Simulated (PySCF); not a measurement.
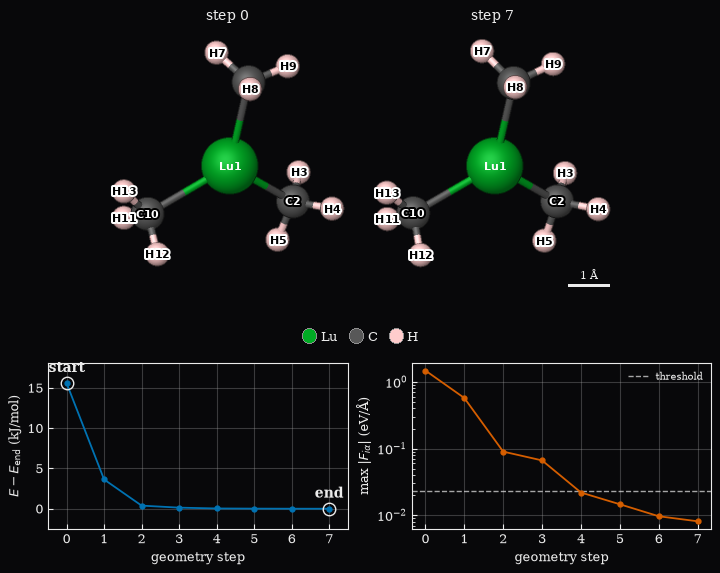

First and last geometry of a relaxation of C3H9Lu, with the history of the run. A ball-and-stick model, seen at a tilt.

Method: RKS TPSS, Lu lcecp-1-SVP with ECP60, C def2-SVP, H def2-SVP; non-relativistic Hamiltonian with scalar-relativistic core potentials; density fitting in PySCF 2.14.0. (symmetry kept (C3h))

**What do the curves and the structures tell?**

It converged. The largest moves after the best rigid fit, 0.064 Å, are those of H atoms. Largest moves by element: H 0.064 Å, C 0.026 Å. Lu stays in place. Near-neighbour distances that change, for instance: C–H 1.090 → 1.114 Å, C–Lu 2.380 → 2.356 Å. Bond angles that change, for instance: H–C–H 109.5° → 104.5°, Lu–C–H 109.5° → 114.2°, H–C–H 109.5° → 105.7°. The energy falls by 15.6 kJ/mol in 7 geometry steps. Largest force component: 1.5 eV/Å at the start, 0.0081 eV/Å at the end. The run took 50 s on 2 threads of Intel(R) Xeon(R) 6975P-C (Granite Rapids), on a shared host, peak memory 1.6 GiB.
